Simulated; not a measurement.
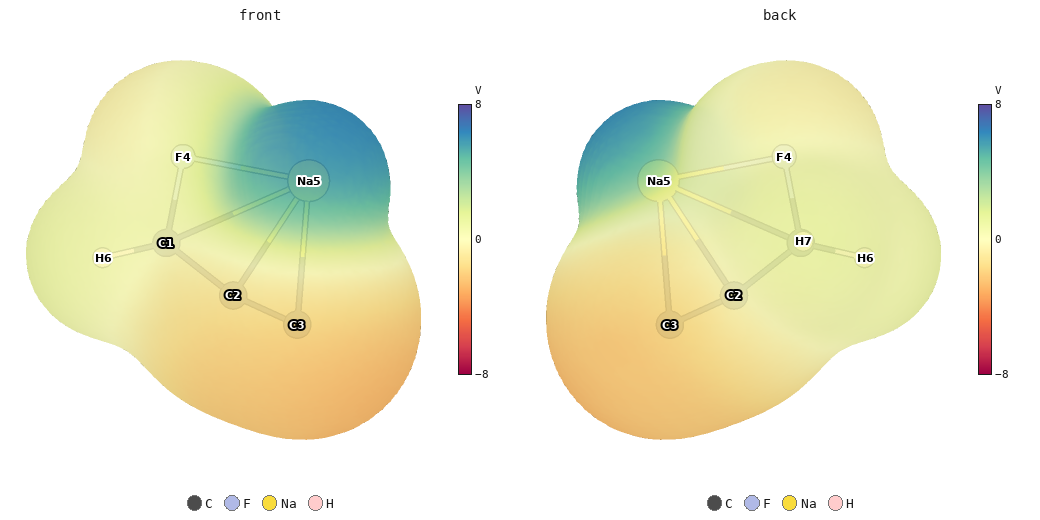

The picture shows: C3H2FNa. The electrostatic potential painted on the density surface at 0.002 e/bohr³, seen from the front and from behind; red is negative and blue positive.

Geometry: PBE0-D3(BJ)/def2-SVP.

Level of theory: isolated molecule in a Gaussian basis; Kohn-Sham density functional theory, functional PBE0.

Input file:

```
basis:
  gaussian:
    orbitals: def2-TZVPD
crystal:
  periodic: [false, false, false]
  atoms:
    - {symbol: C, position_ang: [2.367233, 0.147270, -0.956703]}
    - {symbol: C, position_ang: [1.348650, 0.120223, -1.979430]}
    - {symbol: C, position_ang: [0.293110, 0.183154, -2.642253]}
    - {symbol: F, position_ang: [1.737394, 0.559144, 0.276952]}
    - {symbol: Na, position_ang: [-0.458332, 0.821994, -0.528563]}
    - {symbol: H, position_ang: [3.169001, 0.881843, -1.134324]}
    - {symbol: H, position_ang: [2.818814, -0.834149, -0.740215]}
output:
  forces: true
  orbitals: {seedname: orbitals}
hamiltonian:
  xc: {name: PBE0}
```

Command:

```sh
dft run input.yaml --threads 1 --pin off --max-ram 2610MiB --events-out events.jsonl --progress --plain --runs-dir runs
```

> Describe the electrostatic potential map.

The most negative region (about −2.7 V, or −62 kcal/mol for a unit charge) lies over C3, the most positive (about +6.2 V, or +143 kcal/mol for a unit charge) over Na5.

> What dipole moment does the calculation give?

Its dipole moment is 6.54 D.

Time and hardware: the run behind this (7 atoms in its input) took 11 s (wall time) on one thread of Arm Neoverse V1. The host was shared, so the time is rough. The program was a development build.
